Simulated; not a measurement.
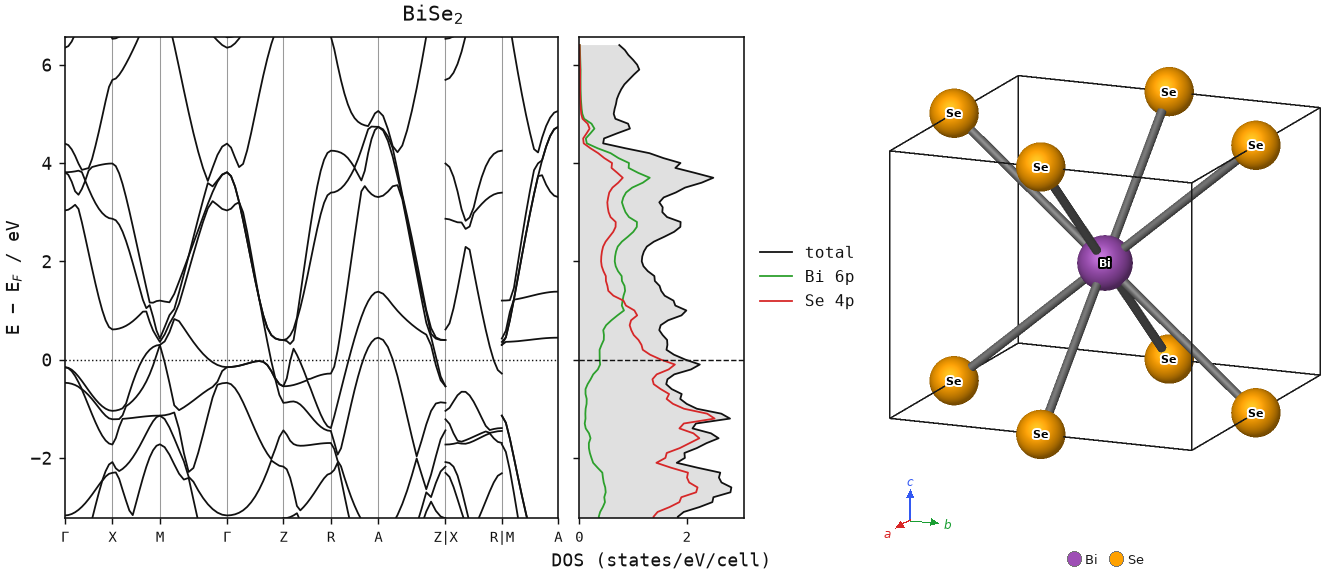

Band structure and density of states, beside the structure. Energies are counted from the Fermi level. The partial curves are projected on Löwdin-orthogonalised atomic shells.

System: BiSe₂, space group P4/mmm, 3 atoms in the cell.

Level of theory: DFT PBE, scalar-relativistic, plane waves, PAW, no spin polarisation, 10×10×12 k mesh, 420 eV cutoff, Gaussian smearing of 0.1 eV.

### Does this material conduct, going by its bands?

A metal: 3 bands cross the Fermi level along this path.

### Which states dominate at the Fermi level?

By projected weight, the states within 0.3 eV of the Fermi level are Se 4p (80 %) and Bi 6p (20 %).

### Which levels at Γ lie nearest to the Fermi level?

At Γ the nearest levels lie 0.15 eV below and 3.04 eV above the Fermi level.

The structure is an invented one, so it need not be a known or stable phase. Spin-orbit coupling is left out, which matters for Bi.

Timing: the PBE single point behind this (3 atoms in its input) took 62 s of wall time on one thread of Intel Xeon at 2.7 GHz, with a peak memory of 0.67 GiB. The host was shared with other jobs. The program was a development build.
